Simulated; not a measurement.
Geometry relaxation, with input and output: CH₉BOSi (part 2 of 2)

Continued. System: CH₉BOSi. Method: RHF/6-31G*. The input holds or restrains some coordinates. It belongs to a series of runs on one base structure; here: pulled along the bonds that form and break, towards end A.

Geometry of the input (Å):
```
B  0.0000  0.0000  0.0000
C  0.0000  0.0000  1.9500
H  -0.9996  -0.3092  2.3205
H  0.7676  -0.7111  2.3205
H  0.2320  1.0203  2.3205
H  1.0305  0.0000  -0.5950
H  -1.0305  0.0000  -0.5950
O  -0.2190  -1.6079  0.5392
Si -0.8631  -2.8547  -0.3844
H  -0.0648  -4.0627  -0.1970
H  -2.2382  -3.1111  0.0341
H  -0.8470  -2.4754  -1.7942
H  -0.1495  -1.0979  1.5797
```

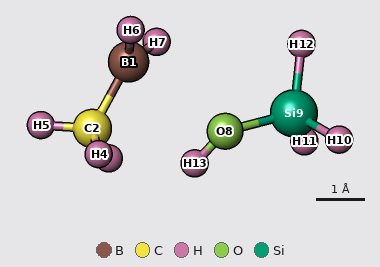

The geometry at step 7 of the log (ball-and-stick view, seen on its broad side; atoms are numbered from 1 in the order of the input).

## Trajectory as extended XYZ, continued
```
13
Properties=species:S:1:pos:R:3:forces:R:3 step=3 energy=-11741.26551
B     0.0218    0.2286    0.0985   -0.4337  -2.5979   1.1829
C     0.0260    0.2340    1.8820   -1.2593  -5.9924  -1.9466
H    -0.9652   -0.2632    2.3046    1.5052   2.2516  -1.0214
H     0.7477   -0.6457    2.3019   -0.6547   3.0366  -1.1339
H     0.2453    1.0841    2.3552    0.7298   3.3544   2.0484
H     1.0251    0.0193   -0.5784   -0.3895   1.0150   0.8566
H    -1.0152    0.0334   -0.5760    0.7982   1.4428   1.0094
O    -0.2254   -1.8704    0.6128    1.3408   1.0146  -0.1261
Si   -0.8797   -2.8958   -0.3960   -0.5516  -1.3441  -0.2068
H    -0.0638   -4.0775   -0.2014    0.0135  -0.8164  -0.3818
H    -2.2496   -3.1165    0.0330   -0.6019  -0.2832  -0.1497
H    -0.8451   -2.4710   -1.7965    0.0697   0.2061  -0.0508
H    -0.2034   -1.4690    1.4592   -0.5664  -1.2873  -0.0802
13
Properties=species:S:1:pos:R:3:forces:R:3 step=4 energy=-11741.55474
B     0.0305    0.3202    0.1417   -0.4034  -3.0096   0.0127
C     0.0298    0.3049    1.8339   -0.8478  -5.2452   0.0799
H    -0.9377   -0.2140    2.2779    1.2584   2.2659  -1.2190
H     0.7370   -0.5807    2.2713   -0.5514   2.9311  -1.4578
H     0.2573    1.1458    2.3873    0.3178   1.8654   0.9817
H     1.0163    0.0456   -0.5575   -0.4047   1.2170   0.9910
H    -0.9976    0.0654   -0.5514    0.8403   1.4752   1.1674
O    -0.2186   -2.0062    0.6223    2.0238   2.2889   0.7867
Si   -0.8940   -2.9361   -0.4161   -0.9981  -1.9983  -0.9318
H    -0.0652   -4.1021   -0.2157   -0.0883  -1.1700  -0.6533
H    -2.2643   -3.1248    0.0267   -0.6817  -0.3658  -0.2674
H    -0.8443   -2.4669   -1.8002    0.0259   0.1701  -0.1118
H    -0.2308   -1.6609    1.4788   -0.4908  -0.4248   0.6217
13
Properties=species:S:1:pos:R:3:forces:R:3 step=5 energy=-11742.43364
B     0.0340    0.3466    0.1781   -0.1963  -2.2766  -0.4115
C     0.0328    0.3512    1.8068   -0.3931  -3.5218   1.0105
H    -0.9208   -0.1188    2.2296    0.7485   1.5290  -0.8638
H     0.7466   -0.4758    2.2102   -0.3935   1.9965  -1.1300
H     0.2618    1.1960    2.3998    0.1156   1.1344   0.1654
H     1.0128    0.1135   -0.5138   -0.1380   0.9528   0.7452
H    -0.9768    0.1415   -0.5017    0.4109   1.0479   0.8444
O    -0.1816   -2.1173    0.6593    1.0548   1.7502   0.8939
Si   -0.9161   -3.0138   -0.4566   -0.0150  -0.3422   0.9024
H    -0.0807   -4.1795   -0.2676   -0.2430  -1.1592  -0.7938
H    -2.2966   -3.1521    0.0005   -0.4689  -0.3933  -0.3619
H    -0.8475   -2.4652   -1.8122    0.0231   0.0844  -0.0512
H    -0.2493   -1.8362    1.5667   -0.5049  -0.8020  -0.9497
13
Properties=species:S:1:pos:R:3:forces:R:3 step=6 energy=-11743.27275
B     0.0373    0.3078    0.2003    0.0074  -0.3950  -0.0406
C     0.0309    0.3282    1.7999    0.0669  -0.4489   0.5668
H    -0.9410   -0.0118    2.1927    0.3803   0.2092  -0.1375
H     0.8043   -0.3765    2.1546   -0.3317   0.4397  -0.1390
H     0.2527    1.2505    2.3363   -0.0260   0.1902  -0.5096
H     1.0422    0.2437   -0.4507   -0.0393   0.2552   0.3143
H    -0.9812    0.2772   -0.4339    0.0646   0.2464   0.2322
O    -0.1356   -2.2173    0.6892    1.3307   2.2739   2.3663
Si   -0.8953   -3.0578   -0.4094   -0.9170  -1.6572  -1.1014
H    -0.1430   -4.3255   -0.3806   -0.4293  -0.3376  -0.4388
H    -2.3187   -3.2018   -0.0417   -0.0344  -0.2042  -0.0886
H    -0.8342   -2.4637   -1.7589    0.1052   0.0733   0.1630
H    -0.3001   -1.9627    1.6009   -0.1774  -0.6451  -1.1872
13
Properties=species:S:1:pos:R:3:forces:R:3 step=7 energy=-11743.50922
B     0.0548    0.3236    0.2479   -0.0133  -0.4377  -0.0055
C     0.0127    0.3472    1.8453    0.1269   0.0050   0.2539
H    -0.9504    0.0073    2.2428    0.2573   0.0677  -0.0846
H     0.8143   -0.2827    2.2535   -0.2550   0.2094  -0.0781
H     0.1840    1.3285    2.2951   -0.0254   0.0010  -0.3351
H     1.0782    0.3063   -0.3704   -0.0379   0.2400   0.2378
H    -0.9532    0.2885   -0.3951    0.0193   0.2330   0.1199
O    -0.0346   -2.2423    0.5724    0.8445   1.7225   1.8368
Si   -0.9141   -3.1254   -0.4399   -0.6002  -1.0869  -0.5065
H    -0.2846   -4.4641   -0.4078   -0.3294  -0.0686  -0.2645
H    -2.3310   -3.1939   -0.0147    0.0643  -0.0608  -0.0215
H    -0.8619   -2.5673   -1.8038    0.0636  -0.0068   0.1086
H    -0.1958   -1.9354    1.4737   -0.1148  -0.8179  -1.2612
13
Properties=species:S:1:pos:R:3:forces:R:3 step=8 energy=-11743.65970
B     0.0654    0.3653    0.2640    0.2861  -0.3084   0.2409
C     0.0088    0.3236    1.8559   -0.1437   0.4109  -0.0083
H    -0.9454   -0.0257    2.2454    0.0361  -0.0314   0.0680
H     0.8202   -0.2511    2.3009   -0.0514   0.0308  -0.1071
H     0.1337    1.3377    2.2470   -0.0233  -0.0382  -0.1089
H     1.1250    0.4718   -0.2688   -0.0485   0.0890  -0.0631
H    -0.9184    0.3690   -0.4107   -0.0054   0.1083   0.0941
O     0.0507   -2.2292    0.4935   -0.2284   0.6026   1.1117
Si   -0.9177   -3.1923   -0.4311   -0.0644  -0.0758  -0.1501
H    -0.4041   -4.5712   -0.4161   -0.0433  -0.0559   0.0033
H    -2.3173   -3.1883    0.0396    0.0403   0.0131   0.1241
H    -0.8953   -2.6771   -1.8077    0.0570  -0.0181  -0.0084
H    -0.1872   -1.9421    1.3870    0.1889  -0.7269  -1.1962
13
Properties=species:S:1:pos:R:3:forces:R:3 step=9 energy=-11743.67656
B     0.1127    0.3946    0.2813   -0.2571   0.1215   0.2145
C    -0.0476    0.2961    1.8639    0.3767   0.1417  -0.1209
H    -0.9782   -0.1393    2.2185   -0.0277   0.0115  -0.0840
H     0.7949   -0.2265    2.3160   -0.0821   0.0562   0.1046
H    -0.0114    1.3109    2.2669   -0.0176  -0.0141  -0.0399
H     1.1819    0.5479   -0.2175    0.0173  -0.0565   0.0601
H    -0.8549    0.5066   -0.4064    0.0152  -0.0736  -0.0522
O     0.1258   -2.2115    0.3489   -0.1748   0.5219   1.2350
Si   -0.9366   -3.2128   -0.4348    0.0197  -0.0050   0.1881
H    -0.5198   -4.6251   -0.3277   -0.0224   0.0461   0.0379
H    -2.2814   -3.0656    0.1645    0.0335  -0.0329  -0.0815
H    -0.9457   -2.8304   -1.8508   -0.0303   0.0311  -0.0332
H    -0.0214   -1.9546    1.2762    0.1496  -0.7479  -1.4285
13
Properties=species:S:1:pos:R:3:forces:R:3 step=10 energy=-11743.69471
B     0.1225    0.4579    0.3034   -0.0018  -0.1442   0.1764
C    -0.0320    0.2607    1.8762   -0.1123   0.3696  -0.1266
H    -0.9633   -0.2127    2.1810    0.0447  -0.0049  -0.0217
H     0.8070   -0.2444    2.3457    0.0456  -0.0109   0.0043
H    -0.0543    1.2626    2.3136    0.0201  -0.0211   0.0097
H     1.1977    0.6616   -0.1692   -0.0468  -0.0213   0.0064
H    -0.8393    0.5538   -0.3944    0.0223   0.0497   0.0316
O     0.1076   -2.1426    0.2123    0.0082   0.4149   1.3294
Si   -0.9619   -3.2264   -0.4277   -0.0267  -0.0516  -0.2179
H    -0.5525   -4.6130   -0.1310   -0.0206   0.0161   0.0014
H    -2.3204   -3.0178    0.1097    0.0062   0.0102   0.0405
H    -0.9627   -3.0019   -1.8833    0.0031  -0.0572   0.0821
H     0.0702   -1.9475    1.1625    0.0580  -0.5491  -1.3157
13
Properties=species:S:1:pos:R:3:forces:R:3 step=11 energy=-11743.69978
B     0.1035    0.4712    0.3072    0.0461  -0.1177   0.2285
C    -0.0289    0.2571    1.8800    0.0410   0.3258  -0.1169
H    -0.9523   -0.2237    2.1912   -0.0156  -0.0101  -0.0016
H     0.8206   -0.2529    2.3294   -0.0213   0.0076  -0.0153
H    -0.0455    1.2520    2.3320   -0.0026  -0.0036   0.0047
H     1.1761    0.6245   -0.1861   -0.0242   0.0078  -0.0043
H    -0.8653    0.6362   -0.3648   -0.0245  -0.0035  -0.0032
O     0.1057   -2.1333    0.2009   -0.0670   0.3317   1.1592
Si   -0.9559   -3.2313   -0.4376    0.0135  -0.0046   0.0201
H    -0.5679   -4.6094   -0.0814   -0.0052  -0.0031  -0.0048
H    -2.3208   -2.9928    0.0727    0.0016   0.0029  -0.0110
H    -0.9201   -3.0638   -1.8957    0.0029  -0.0056   0.0038
H     0.0692   -1.9436    1.1510    0.0551  -0.5277  -1.2593
```

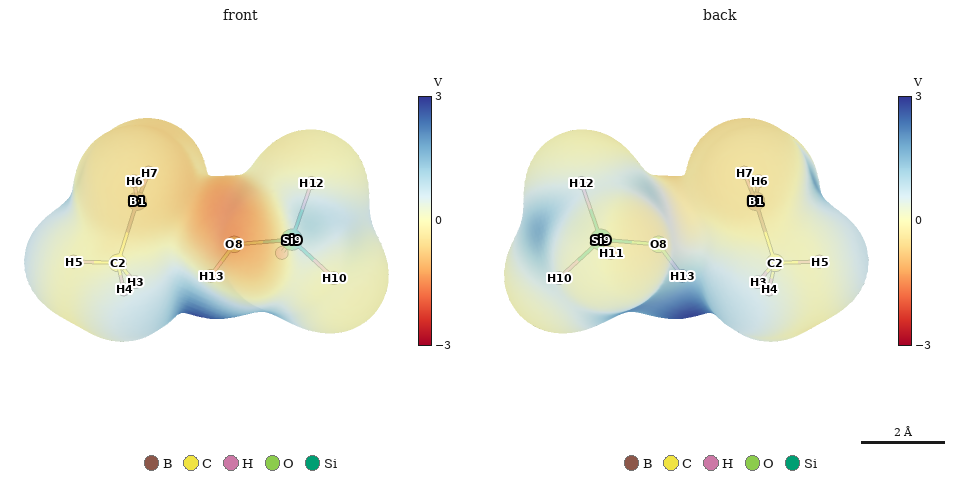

The electrostatic potential painted on the density surface at 0.002 e/bohr³, seen face on and from behind; red is negative and blue positive.

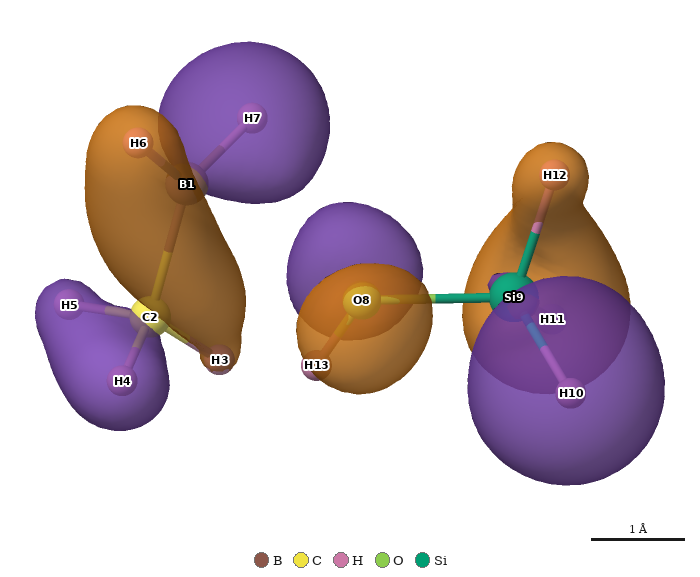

One frontier orbital at ±0.1 Å⁻³ᐟ² (orange and purple are the two phases), seen at a tilt. The HOMO−1, at −12.53 eV. By Hirshfeld shares it lies mainly on Si9 (20 %), H10 (20 %), O8 (15 %), B1 (10 %) and C2 (10 %).

## Summary

- outcome: converged under the restraints of the input
- total energy: −11743.6998 eV
- mean-field energy: −11743.6998 eV
- largest force (length of the vector) at the end, held atoms and coordinates included: 1.366 eV/Å
- hardware: 1 thread of AMD EPYC (Zen 3), 32 GiB of memory available, shared host
- wall time: 45 s
- peak memory: 0.17 GiB
